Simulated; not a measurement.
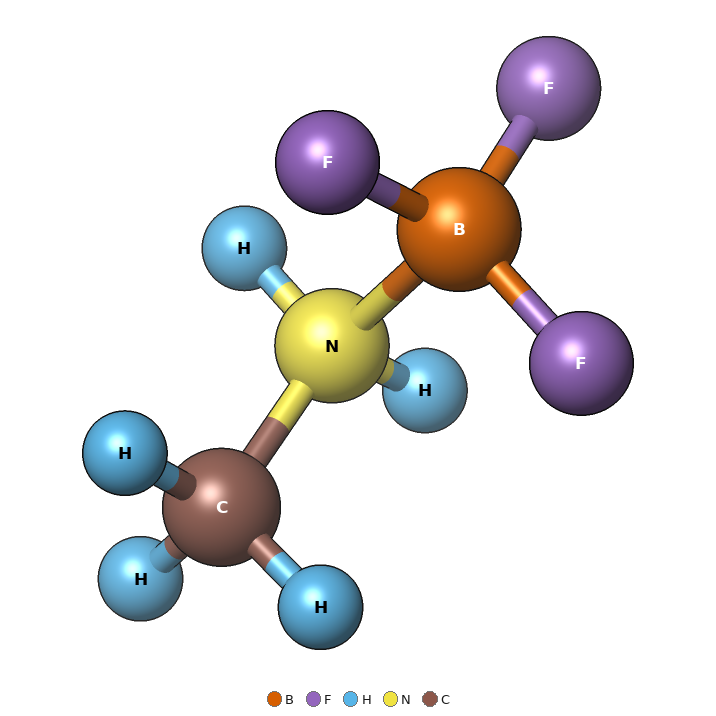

The geometry was computed by an optimisation with PBE0-D4/def2-TZVP. Properties computed with RKS PBE0-D4/def2-TZVP.

**Give the dipole moment at this level.**

6.26 D.

**Give the harmonic zero-point energy at this level.**

214.3 kJ/mol.

**Estimate the dispersion correction.**

−14.5 kJ/mol.

Run time: the PBE0-D4/def2-TZVP vibrational analysis behind this (11 atoms in its input) took 79 s (wall time) on 8 threads of Arm Neoverse V2. The host was shared, and the program was a development build.
